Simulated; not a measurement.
## CH$_{5}$AlGeO: single-point calculation

System: CH$_{5}$AlGeO, SMILES O=[CH][GeH2][AlH2].
Method: CCSD(T)/cc-pVDZ, RHF.

The geometry comes from this level: PBE0-D4/def2-TZVP.

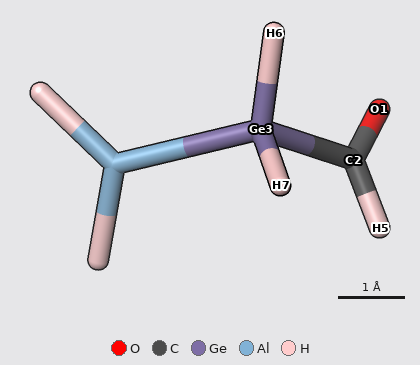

Figure 1. The input geometry (stick view, seen at a tilt; atoms are numbered from 1 in the order of the input). Sticks mark near contacts. Bond lengths as drawn: Al–Ge 2.48 Å, Al–H 1.58 to 1.59 Å, C–Ge 2.01 Å, C–H 1.12 Å, C–O 1.20 Å and Ge–H 1.54 to 1.55 Å.

### Input
```yaml
crystal:
  periodic: [false, false, false]
  atoms:
    - {symbol: O, position_ang: [-0.559900, 0.933700, -2.383700]}
    - {symbol: C, position_ang: [0.288100, 0.366900, -1.753500]}
    - {symbol: Ge, position_ang: [0.548000, 0.626500, 0.225200]}
    - {symbol: Al, position_ang: [-0.849600, -1.010200, 1.461300]}
    - {symbol: H, position_ang: [0.962400, -0.366200, -2.257100]}
    - {symbol: H, position_ang: [0.229300, 2.100100, 0.528800]}
    - {symbol: H, position_ang: [2.052000, 0.385500, 0.486200]}
    - {symbol: H, position_ang: [-0.703300, -2.549400, 1.107400]}
    - {symbol: H, position_ang: [-1.878600, -0.533100, 2.568200]}
basis:
  gaussian:
    orbitals: cc-pVDZ
correlation:
  method: ccsd_t
  frozen_orbitals: {Al: 5, C: 1, Ge: 9, H: 0, O: 1}
accuracy: high
scf:
  omitted_lower_state_checks: [cluster_reference, increment]
```

Run on 1 thread of Arm Neoverse V2, 24 GiB of memory available, shared host.

Launch command:
```bash
dft run in.yaml --threads 1 --pin off --max-ram 2610MiB --events-out events.jsonl --progress --plain --runs-dir runs
```

### Log
```
Functional definition: HF
  name "HF"
  exchange = exact_x
  correlation = 0
these checks for a lower state are left out or cut short: cluster_reference, increment
2242 factors; integrals over basis functions are off by at most 4.4e-9 eV
mean field evaluation 1: about -66198.3286 eV, gradient 3.3e1 eV
mean field evaluation 2: about -66198.4081 eV, gradient 3.3e1 eV
mean field evaluation 4: about -66201.3602 eV, gradient 3.4e0 eV
mean field evaluation 8: about -66201.4427 eV, gradient 4.3e-1 eV
mean field evaluation 16: about -66201.4445 eV, gradient 1.7e-8 eV
mean field -66201.44453312 eV, -2432.8582136412 hartree, gradient 6.4e-8 eV, S^2 0.000000; 1 other end points of the search recorded, 0 dependent functions left out
16 core orbitals not correlated: weight in the atoms' cores, before any rotation towards them, 1.000 or more for the frozen orbitals, at most 0.000 for the correlated occupied ones
reference -66201.44453312 eV, -2432.8582136412 hartree; 16, 16 occupied and 66, 66 virtual orbitals, 2242 factors
second order -13.36971314 eV of doubles, -0.00000000 eV of singles
cycle   1  -14.00469775 eV  change   -6.3e-1 eV  update   1.1e-1
cycle   2  -14.53702499 eV  change   -5.3e-1 eV  update   3.7e-2
cycle   3  -14.67782527 eV  change   -1.4e-1 eV  update   2.2e-2
cycle   4  -14.67182938 eV  change    6.0e-3 eV  update   6.1e-3
cycle   5  -14.67069792 eV  change    1.1e-3 eV  update   3.5e-3
cycle   6  -14.67166088 eV  change   -9.6e-4 eV  update   1.3e-3
cycle   7  -14.67125865 eV  change    4.0e-4 eV  update   8.0e-4
cycle   8  -14.67099833 eV  change    2.6e-4 eV  update   3.7e-4
cycle   9  -14.67111818 eV  change   -1.2e-4 eV  update   1.6e-4
cycle  10  -14.67117656 eV  change   -5.8e-5 eV  update   7.2e-5
cycle  11  -14.67113192 eV  change    4.5e-5 eV  update   3.9e-5
cycle  12  -14.67114670 eV  change   -1.5e-5 eV  update   2.6e-5
cycle  13  -14.67114131 eV  change    5.4e-6 eV  update   1.3e-5
cycle  14  -14.67114864 eV  change   -7.3e-6 eV  update   6.8e-6
cycle  15  -14.67115622 eV  change   -7.6e-6 eV  update   2.7e-6
cycle  16  -14.67115599 eV  change    2.3e-7 eV  update   1.2e-6
cycle  17  -14.67115580 eV  change    1.9e-7 eV  update   6.2e-7
cycle  18  -14.67115560 eV  change    2.0e-7 eV  update   3.0e-7
cycle  19  -14.67115542 eV  change    1.9e-7 eV  update   1.3e-7
cycle  20  -14.67115540 eV  change    1.6e-8 eV  update   6.3e-8
cycle  21  -14.67115540 eV  change    2.0e-9 eV  update   3.8e-8
cycle  22  -14.67115580 eV  change   -4.0e-7 eV  update   1.3e-7
cycle  23  -14.67115581 eV  change   -1.2e-8 eV  update   3.3e-8
cycle  24  -14.67115584 eV  change   -2.7e-8 eV  update   1.1e-8
cycle  25  -14.67115585 eV  change   -3.9e-9 eV  update   4.4e-9
cycle  26  -14.67115585 eV  change  -8.9e-10 eV  update   1.6e-9
perturbative correction -0.47390685 eV, -0.0174157554 hartree
Total energy: -66216.58959581 eV, -2433.4147844295 hartree
Checks for a lower state left out: cluster_reference, increment
```

### Results in brief

| quantity | value |
| --- | --- |
| outcome | converged |
| total energy | −2433.414784 hartree |
| SCF energy | −2432.858214 hartree |
| MP2 energy | −2433.349542 hartree |
| CCSD energy | −2433.397369 hartree |
| correlation energy | −0.556571 hartree |
| (T) correction | −0.017416 hartree |
| basis functions | 98 |
| T1 diagnostic | 0.014 |
| SCF solution under orbital rotations | stable |
| wall time | 48 s |
| peak memory | 0.61 GiB |
